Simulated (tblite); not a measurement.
Geometry relaxation, with input and output: C$_{5}$H$_{15}$BN$_{2}$Si (part 1 of 4)

C$_{5}$H$_{15}$BN$_{2}$Si, computed with GFN2-xTB geometry optimisation, gas phase (tblite 0.8.0).

It belongs to a series of runs on one base structure; here: H on C replaced by CH2CN.

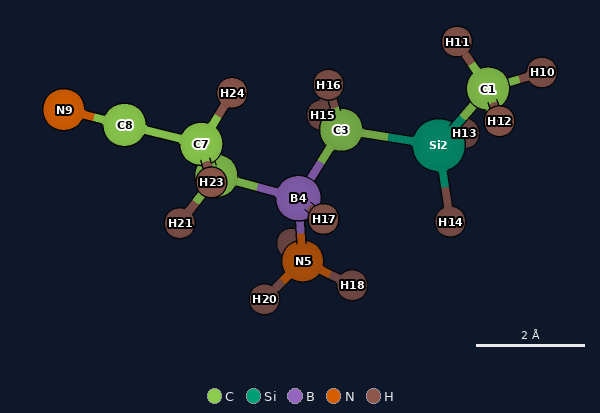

Fig. 1: The structure as given in the input (ball-and-stick view, seen at a tilt; atoms are numbered from 1 in the order of the input).

Input:
```
{"job": {"kind": "relax", "xc": "GFN2-xTB", "basis": "xTB"}, "charge": 0, "multiplicity": 1}
C      3.342300     0.984400     0.058600
Si     2.357100    -0.551300    -0.261700
C      0.652100    -0.109700    -0.811000
B     -0.471000    -0.544600     0.222800
N     -0.549500    -2.074800     0.377900
C     -1.871700    -0.021800    -0.330700
C     -2.163600     1.407700     0.119500
C     -3.467400     1.787500    -0.449100
N     -4.497800     2.090500    -0.905400
H      4.421800     0.848400    -0.147100
H      2.949000     1.858800    -0.473500
H      3.298100     1.228600     1.160000
H      3.023100    -1.433100    -1.223100
H      2.187100    -1.241600     1.053000
H      0.492000    -0.634100    -1.774500
H      0.535900     0.979200    -0.987100
H     -0.233300    -0.081600     1.315100
H      0.239000    -2.465200     0.906400
H     -0.551300    -2.547500    -0.559900
H     -1.430400    -2.320500     0.866900
H     -2.717600    -0.659400     0.030900
H     -1.902000    -0.099800    -1.432400
H     -2.246900     1.511200     1.227500
H     -1.406700     2.108400    -0.308400
```

The first line tells a small driver script what to run in tblite; the rest is the geometry in Å.

Run on 1 CPU thread, shared host.

Run as:
```bash
OMP_NUM_THREADS=1 python <driver script> task.json out
```

Output:
```
step      E/eV     max force
  0    -736.96255    2.713
  1    -737.10421    6.944
  2    -737.18132    3.719
  3    -737.30916    0.919
  4    -737.33497    0.340
  5    -737.37139    1.031
  6    -737.39308    0.729
  7    -737.41154    0.313
  8    -737.42607    0.308
  9    -737.43728    0.351
 10    -737.44656    0.290
 11    -737.45572    0.223
 12    -737.46373    0.201
 13    -737.46944    0.174
 14    -737.47406    0.165
 15    -737.47916    0.184
 16    -737.48471    0.245
 17    -737.48989    0.239
 18    -737.49402    0.170
 19    -737.49708    0.131
 20    -737.49926    0.129
 21    -737.50068    0.081
 22    -737.50160    0.067
 23    -737.50244    0.079
 24    -737.50341    0.109
 25    -737.50454    0.112
 26    -737.50564    0.081
 27    -737.50654    0.078
 28    -737.50729    0.074
 29    -737.50804    0.080
 30    -737.50889    0.082
 31    -737.50974    0.069
 32    -737.51055    0.060
 33    -737.51139    0.066
 34    -737.51243    0.086
 35    -737.51380    0.107
 36    -737.51543    0.115
 37    -737.51697    0.105
 38    -737.51822    0.085
 39    -737.51936    0.075
 40    -737.52060    0.081
 41    -737.52190    0.096
 42    -737.52324    0.102
 43    -737.52466    0.090
 44    -737.52638    0.100
 45    -737.52850    0.111
 46    -737.53085    0.124
 47    -737.53305    0.129
 48    -737.53484    0.107
 49    -737.53458    0.170
 50    -737.53746    0.098
 51    -737.53857    0.086
 52    -737.54114    0.069
 53    -737.54171    0.061
 54    -737.54361    0.070
 55    -737.54430    0.061
 56    -737.54508    0.053
 57    -737.54571    0.075
 58    -737.54645    0.093
 59    -737.54727    0.111
 60    -737.54817    0.061
 61    -737.54904    0.044
 62    -737.54943    0.042
 63    -737.55008    0.050
 64    -737.55071    0.058
 65    -737.55135    0.063
 66    -737.55182    0.050
 67    -737.55227    0.052
 68    -737.55276    0.052
 69    -737.55334    0.062
 70    -737.55393    0.054
 71    -737.55436    0.045
 72    -737.55474    0.042
 73    -737.55517    0.035
 74    -737.55559    0.041
 75    -737.55596    0.036
 76    -737.55624    0.038
 77    -737.55645    0.032
 78    -737.55663    0.029
 79    -737.55680    0.025
 80    -737.55701    0.040
 81    -737.55728    0.048
 82    -737.55760    0.047
 83    -737.55789    0.037
 84    -737.55813    0.038
 85    -737.55833    0.037
 86    -737.55858    0.029
 87    -737.55887    0.034
 88    -737.55913    0.035
 89    -737.55936    0.040
 90    -737.55960    0.044
 91    -737.55994    0.041
 92    -737.56038    0.045
 93    -737.56085    0.048
 94    -737.56122    0.036
 95    -737.56147    0.034
 96    -737.56167    0.031
 97    -737.56189    0.032
 98    -737.56214    0.036
 99    -737.56238    0.043
100    -737.56261    0.035
101    -737.56281    0.027
102    -737.56299    0.028
103    -737.56314    0.035
104    -737.56330    0.043
105    -737.56346    0.033
106    -737.56360    0.065
107    -737.56366    0.097
108    -737.56378    0.022
109    -737.56391    0.055
110    -737.56411    0.090
111    -737.56429    0.075
112    -737.56442    0.027
113    -737.56451    0.022
114    -737.56462    0.052
115    -737.56477    0.072
116    -737.56495    0.059
117    -737.56512    0.029
118    -737.56528    0.031
119    -737.56547    0.063
120    -737.56571    0.076
121    -737.56597    0.075
122    -737.56621    0.039
123    -737.56646    0.038
124    -737.56677    0.053
125    -737.56696    0.044
126    -737.56729    0.036
127    -737.56758    0.049
128    -737.56805    0.085
129    -737.56866    0.114
130    -737.56948    0.095
131    -737.57031    0.076
132    -737.57080    0.132
133    -737.57177    0.074
134    -737.57274    0.067
135    -737.57497    0.081
136    -737.57627    0.066
137    -737.57744    0.178
138    -737.57892    0.070
139    -737.57999    0.053
140    -737.58122    0.095
141    -737.58159    0.070
142    -737.58222    0.056
143    -737.58298    0.084
144    -737.58353    0.044
145    -737.58416    0.060
146    -737.58481    0.059
147    -737.58540    0.057
148    -737.58608    0.087
149    -737.58668    0.062
150    -737.58726    0.071
151    -737.58784    0.087
152    -737.58858    0.066
153    -737.58942    0.092
154    -737.59025    0.088
155    -737.59098    0.081
156    -737.59164    0.040
157    -737.59196    0.047
158    -737.59242    0.039
159    -737.59283    0.056
160    -737.59332    0.046
161    -737.59389    0.053
162    -737.59435    0.062
163    -737.59479    0.057
164    -737.59516    0.051
165    -737.59546    0.038
166    -737.59576    0.041
167    -737.59603    0.051
168    -737.59635    0.057
169    -737.59661    0.054
170    -737.59680    0.040
171    -737.59694    0.022
172    -737.59705    0.031
173    -737.59714    0.037
174    -737.59722    0.028
175    -737.59730    0.020
176    -737.59738    0.018
177    -737.59746    0.019
178    -737.59754    0.017
179    -737.59761    0.020
180    -737.59768    0.017
181    -737.59773    0.013
182    -737.59778    0.013
183    -737.59784    0.015
184    -737.59791    0.020
185    -737.59798    0.021
186    -737.59806    0.018
187    -737.59814    0.017
188    -737.59822    0.019
189    -737.59829    0.020
190    -737.59836    0.017
191    -737.59843    0.018
192    -737.59847    0.017
193    -737.59850    0.016
194    -737.59853    0.012
195    -737.59856    0.014
196    -737.59861    0.016
197    -737.59867    0.015
198    -737.59873    0.015
199    -737.59881    0.017
200    -737.59890    0.018
201    -737.59901    0.023
202    -737.59913    0.027
203    -737.59926    0.022
204    -737.59938    0.020
205    -737.59951    0.023
206    -737.59965    0.033
207    -737.59979    0.042
208    -737.59992    0.034
209    -737.60002    0.018
210    -737.60009    0.018
211    -737.60014    0.019
212    -737.60020    0.019
213    -737.60027    0.022
214    -737.60031    0.024
215    -737.60034    0.017
216    -737.60037    0.013
217    -737.60040    0.018
218    -737.60043    0.019
219    -737.60047    0.013
220    -737.60050    0.010
```

Trajectory as extended XYZ (Å, eV, eV/Å), 34 of the 221 frames kept, from step=0 to step=220:
```
24
Properties=species:S:1:pos:R:3:forces:R:3 step=0 energy=-736.96255
C     3.3423    0.9844    0.0586    1.0540   1.0610   1.3280
Si    2.3571   -0.5513   -0.2617    0.3790  -0.5610   0.4460
C     0.6521   -0.1097   -0.8110   -0.1700   0.1200  -1.1830
B    -0.4710   -0.5446    0.2228    0.1490   1.5030   1.0070
N    -0.5495   -2.0748    0.3779   -0.3960  -2.2790  -0.4470
C    -1.8717   -0.0218   -0.3307   -1.2390  -0.6180  -0.0140
C    -2.1636    1.4077    0.1195   -1.1210   0.7960  -0.6890
C    -3.4674    1.7875   -0.4491   -1.4200   0.7720  -0.5410
N    -4.4978    2.0905   -0.9054    2.3730  -0.8070   1.0370
H     4.4218    0.8484   -0.1471   -0.6590   0.2460  -0.0930
H     2.9490    1.8588   -0.4735    0.3670  -0.3100   0.1090
H     3.2981    1.2286    1.1600   -0.0240  -0.1180  -1.1040
H     3.0231   -1.4331   -1.2231    0.0980  -0.2000   0.0010
H     2.1871   -1.2416    1.0530    0.2870  -0.2020  -0.1800
H     0.4920   -0.6341   -1.7745   -0.1670   0.4960   0.1460
H     0.5359    0.9792   -0.9871    0.2320  -0.6740  -0.1460
H    -0.2333   -0.0816    1.3151   -0.1280  -0.2230  -0.0180
H     0.2390   -2.4652    0.9064   -0.1750   0.2660  -0.1720
H    -0.5513   -2.5475   -0.5599   -0.0600   0.5350   0.9420
H    -1.4304   -2.3205    0.8669    0.6120   0.1150  -0.3450
H    -2.7176   -0.6594    0.0309    0.2950   0.3340  -0.1700
H    -1.9020   -0.0998   -1.4324   -0.1490   0.2840   0.3350
H    -2.2469    1.5112    1.2275    0.3040  -0.1150  -0.7830
H    -1.4067    2.1084   -0.3084   -0.4400  -0.4210   0.5340
24
Properties=species:S:1:pos:R:3:forces:R:3 step=7 energy=-737.41154
C     3.3820    1.0101    0.1037    0.0580   0.0480  -0.0220
Si    2.3942   -0.5635   -0.2408   -0.0790  -0.0570  -0.0400
C     0.6604   -0.1308   -0.8388   -0.0830   0.0480   0.0010
B    -0.4869   -0.4800    0.2529    0.0040  -0.1830   0.0000
N    -0.5557   -2.1290    0.3781   -0.0150   0.0450   0.0470
C    -1.9367   -0.0268   -0.3200    0.0070  -0.0420  -0.0240
C    -2.2198    1.4209    0.0822   -0.0110   0.1300   0.1100
C    -3.4788    1.8455   -0.4440   -0.0660  -0.1070  -0.0520
N    -4.4996    2.0780   -0.9047   -0.1880   0.1460  -0.0520
H     4.4265    0.8906   -0.1609    0.0910   0.0210   0.1180
H     2.9996    1.8495   -0.4681   -0.0090   0.0370  -0.0100
H     3.3096    1.2675    1.1563    0.1140   0.0580  -0.0380
H     3.0468   -1.4627   -1.2084    0.0970  -0.0230   0.0590
H     2.2484   -1.2976    1.0428    0.1850  -0.1170  -0.0600
H     0.4474   -0.5929   -1.8088    0.0020  -0.0910   0.1280
H     0.5893    0.9393   -1.0377    0.1560   0.0350   0.0010
H    -0.2465   -0.0934    1.3619   -0.0970  -0.0400  -0.1540
H     0.2516   -2.4625    0.9013   -0.0990   0.0630  -0.1170
H    -0.5612   -2.5421   -0.5504    0.0180   0.0530   0.0560
H    -1.4205   -2.3552    0.8619    0.1060  -0.0860  -0.0010
H    -2.7593   -0.6571    0.0351   -0.0490   0.0630   0.0160
H    -1.9456   -0.0724   -1.4100   -0.1320  -0.0870  -0.0690
H    -2.2242    1.5022    1.1645   -0.1240   0.0310   0.2860
H    -1.4329    2.0823   -0.2735    0.1140   0.0560  -0.1820
24
Properties=species:S:1:pos:R:3:forces:R:3 step=13 energy=-737.46944
C     3.4055    1.0176    0.1040    0.0300   0.0070   0.0250
Si    2.4108   -0.5673   -0.2388    0.0500  -0.0560   0.0000
C     0.6621   -0.1367   -0.8298    0.0440  -0.0430   0.0340
B    -0.5141   -0.4857    0.2413    0.0460   0.0270   0.0330
N    -0.5648   -2.1280    0.3753    0.0150  -0.0030  -0.0290
C    -1.9703   -0.0162   -0.3181    0.0090  -0.1280  -0.0110
C    -2.2460    1.4386    0.0898   -0.0160  -0.0840  -0.0700
C    -3.5091    1.8483   -0.4509    0.1030   0.0730   0.0800
N    -4.5247    2.1129   -0.9059   -0.1550   0.0520  -0.0610
H     4.4599    0.9093   -0.1298    0.0120  -0.0610  -0.0630
H     3.0226    1.8556   -0.4719    0.0310  -0.0150  -0.0500
H     3.3486    1.3017    1.1500   -0.0710  -0.0300   0.0520
H     3.0926   -1.4766   -1.1831    0.0290   0.0840  -0.0300
H     2.3430   -1.3636    1.0151    0.0360   0.0040   0.0060
H     0.4320   -0.6175   -1.7866    0.1200  -0.0270   0.0480
H     0.6527    0.9340   -1.0522   -0.0890  -0.0710   0.0430
H    -0.2859   -0.1060    1.3449   -0.0400   0.0590   0.0690
H     0.2598   -2.4446    0.8782    0.0000   0.0690  -0.0590
H    -0.5629   -2.5293   -0.5563   -0.0320  -0.0200  -0.0280
H    -1.4055   -2.4044    0.8748    0.0400   0.0060  -0.0360
H    -2.7954   -0.6333    0.0512   -0.0220  -0.0210   0.0940
H    -2.0125   -0.0852   -1.4088   -0.0420   0.0540  -0.0040
H    -2.2623    1.5206    1.1808   -0.0240   0.0540  -0.0790
H    -1.4480    2.0756   -0.2987   -0.0720   0.0690   0.0340
24
Properties=species:S:1:pos:R:3:forces:R:3 step=20 energy=-737.49926
C     3.4269    1.0144    0.1075   -0.0020  -0.0310  -0.0060
Si    2.4426   -0.5750   -0.2271   -0.0040  -0.0360   0.0050
C     0.6802   -0.1591   -0.7958   -0.0070  -0.0050  -0.0090
B    -0.5287   -0.4883    0.2469   -0.0380   0.1200  -0.0290
N    -0.5658   -2.1228    0.3555   -0.0030  -0.0470   0.0150
C    -1.9954   -0.0196   -0.3140    0.0070   0.0310   0.0210
C    -2.2787    1.4436    0.0745   -0.0200  -0.0210  -0.0280
C    -3.5417    1.8684   -0.4602    0.0460   0.0090   0.0270
N    -4.5561    2.1605   -0.9029   -0.0560   0.0160  -0.0240
H     4.4804    0.8896   -0.1237    0.0160  -0.0060   0.0450
H     3.0564    1.8423   -0.4909    0.0160  -0.0090  -0.0050
H     3.3463    1.3047    1.1508    0.0180   0.0150  -0.0100
H     3.1446   -1.4405   -1.1995   -0.0300   0.0720  -0.0290
H     2.4220   -1.4035    1.0066   -0.0090   0.0130   0.0220
H     0.4880   -0.6627   -1.7480   -0.0190   0.0000  -0.0060
H     0.6509    0.9058   -1.0345    0.0100  -0.0100  -0.0100
H    -0.3326   -0.0916    1.3545    0.0110  -0.0560   0.0160
H     0.2829   -2.4060    0.8337    0.0410  -0.0270  -0.0180
H    -0.5781   -2.5256   -0.5762   -0.0020   0.0330  -0.0230
H    -1.3826   -2.4314    0.8717   -0.0240  -0.0030   0.0420
H    -2.8073   -0.6322    0.0990    0.0470   0.0230  -0.0170
H    -2.0750   -0.0947   -1.4040    0.0300  -0.0380   0.0690
H    -2.3014    1.5484    1.1635    0.0070  -0.0120  -0.0460
H    -1.4897    2.0949   -0.3126   -0.0340  -0.0280  -0.0030
24
Properties=species:S:1:pos:R:3:forces:R:3 step=27 energy=-737.50654
C     3.4365    1.0054    0.1116    0.0090   0.0100   0.0280
Si    2.4429   -0.5789   -0.2188    0.0360   0.0370  -0.0110
C     0.6811   -0.1627   -0.7898   -0.0040   0.0060   0.0210
B    -0.5289   -0.4797    0.2536   -0.0470  -0.0070   0.0180
N    -0.5673   -2.1220    0.3543    0.0170  -0.0110  -0.0130
C    -1.9961   -0.0184   -0.3071   -0.0280   0.0270   0.0120
C    -2.2948    1.4459    0.0619    0.0080   0.0080   0.0000
C    -3.5598    1.8792   -0.4652    0.0170  -0.0700  -0.0290
N    -4.5740    2.1788   -0.9049    0.0260   0.0010   0.0220
H     4.4940    0.8733   -0.0986   -0.0110  -0.0190  -0.0010
H     3.0767    1.8275   -0.5018    0.0420  -0.0110  -0.0030
H     3.3495    1.3125    1.1490   -0.0250   0.0190   0.0190
H     3.1431   -1.3968   -1.2287   -0.0150  -0.0220  -0.0020
H     2.4360   -1.4080    1.0156   -0.0080  -0.0020  -0.0400
H     0.4881   -0.6752   -1.7379   -0.0200   0.0130   0.0130
H     0.6601    0.8993   -1.0397   -0.0060   0.0070  -0.0100
H    -0.3357   -0.1083    1.3690    0.0280   0.0290   0.0120
H     0.2945   -2.4095    0.8060    0.0230  -0.0170   0.0090
H    -0.5920   -2.5060   -0.5847   -0.0510  -0.0010  -0.0130
H    -1.3715   -2.4405    0.8860    0.0120   0.0080  -0.0090
H    -2.7996   -0.6308    0.1180    0.0000  -0.0120  -0.0120
H    -2.0729   -0.1170   -1.3938    0.0020  -0.0070   0.0180
H    -2.3124    1.5543    1.1500    0.0020   0.0140  -0.0110
H    -1.5092    2.0973   -0.3294   -0.0060  -0.0020  -0.0170
24
Properties=species:S:1:pos:R:3:forces:R:3 step=33 energy=-737.51139
C     3.4479    1.0041    0.1259   -0.0080  -0.0050  -0.0270
Si    2.4447   -0.5700   -0.2220   -0.0040   0.0210   0.0000
C     0.6776   -0.1576   -0.7790    0.0080   0.0150  -0.0200
B    -0.5293   -0.4746    0.2681    0.0280  -0.0580   0.0130
N    -0.5636   -2.1233    0.3510   -0.0190   0.0370   0.0050
C    -1.9966   -0.0230   -0.2954   -0.0050   0.0090   0.0000
C    -2.3003    1.4434    0.0509   -0.0090   0.0210   0.0040
C    -3.5674    1.8646   -0.4777   -0.0270   0.0460   0.0090
N    -4.5811    2.1874   -0.9016    0.0110  -0.0520  -0.0130
H     4.5056    0.8502   -0.0698   -0.0070   0.0020   0.0600
H     3.1138    1.8175   -0.5127    0.0310   0.0270   0.0170
H     3.3415    1.3300    1.1572   -0.0010  -0.0140  -0.0470
H     3.1313   -1.3739   -1.2517    0.0060  -0.0230  -0.0010
H     2.4411   -1.4130    0.9995    0.0020  -0.0310  -0.0080
H     0.4748   -0.6777   -1.7204    0.0040  -0.0100  -0.0150
H     0.6620    0.8998   -1.0461   -0.0420   0.0380   0.0260
H    -0.3260   -0.1090    1.3834   -0.0160   0.0160   0.0070
H     0.3076   -2.4219    0.7792   -0.0120  -0.0060  -0.0530
H    -0.6261   -2.4895   -0.5942    0.0150  -0.0010   0.0280
H    -1.3562   -2.4442    0.8977    0.0030   0.0060   0.0200
H    -2.8011   -0.6334    0.1298    0.0010  -0.0080   0.0210
H    -2.0683   -0.1355   -1.3806    0.0030  -0.0060  -0.0170
H    -2.3196    1.5708    1.1369    0.0190   0.0080  -0.0040
H    -1.5241    2.0984   -0.3538    0.0180  -0.0320  -0.0060
```

The GFN2-xTB geometry optimisation behind this (24 atoms in its input) took 1.7 s of wall time on one thread of Intel Xeon 6975P-C, with a peak memory of 0.18 GiB. The machine was shared, so the time is rough.
